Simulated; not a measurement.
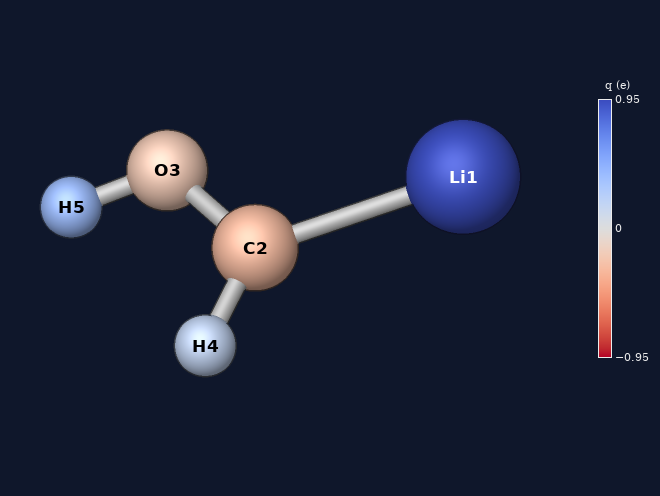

Atoms are coloured by their Mulliken charges. Charge +1, singlet. The geometry was computed by an optimisation with PBE0-D4/def2-TZVP. No frequency run is at hand to confirm it as a minimum. Level of theory: RKS PBE0-D4/def2-TZVP.

Q: Which atom carries the highest charge (most positive or least negative)?

A: Li1 (0.93 e).

Q: And the lowest?

A: C2 (−0.29 e).

List the Mulliken charges.

```
atom  value (e)
 Li1       0.93
  C2      −0.29
  O3      −0.19
  H4       0.17
  H5       0.38
```

Mulliken values depend strongly on the basis set and can even reverse the polarity of a bond.

Run time: the PBE0-D4/def2-TZVP relaxation behind this (5 atoms in its input) took 8.5 s of wall time on 2 threads of Arm Neoverse V2. The host was shared, so the time is rough. The program was a development build.
